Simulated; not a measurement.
# Band structure of puckered PAs monolayer

Puckered PAs monolayer, a = 4.387 Å and b = 3.521 Å in the plane. These bands were calculated with the PBE functional (a plane-wave cutoff of 420 eV and 10 × 12 × 1 k-points). Zero is the top of the valence band.

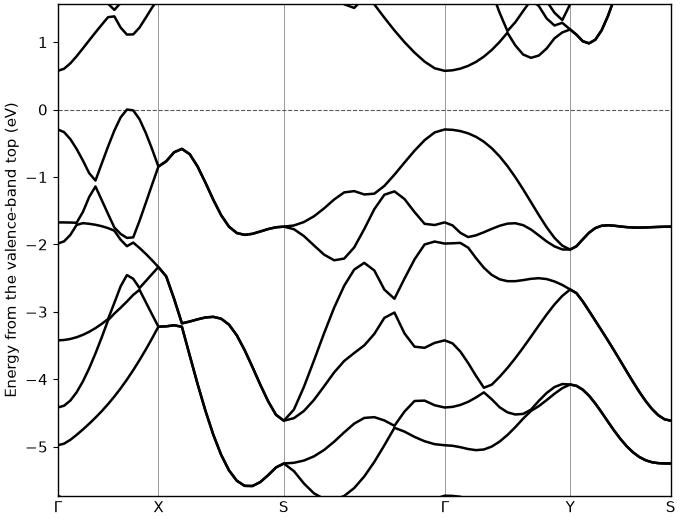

On the lines shown, the highest filled state is between X and Γ (about 31 % of the way from X), the lowest empty one at Γ. That makes an indirect gap of 0.57 eV. Vertical transitions start at 0.87 eV, at Γ. PBE as a rule gives too small a gap, so the measured one is probably larger. The run leaves out spin–orbit coupling, which splits some of these bands by up to a few tenths of an eV.

| point | highest filled (eV) | lowest empty (eV) | difference (eV) |
| --- | --- | --- | --- |
| Γ | −0.30 | 0.57 | 0.87 |
| X | −0.85 | 1.65 | 2.49 |
| S | −1.74 | 2.37 | 4.11 |
| Y | −2.08 | 1.19 | 3.26 |

Some of these levels lie outside the frame of the plot.

The run (SCF, bands and DOS, PBE-D3(BJ), AsP, 4 atoms, k-mesh 10×12×1, cutoff 420 eV) took 24 s on 2 threads of Arm Neoverse V2, shared host.
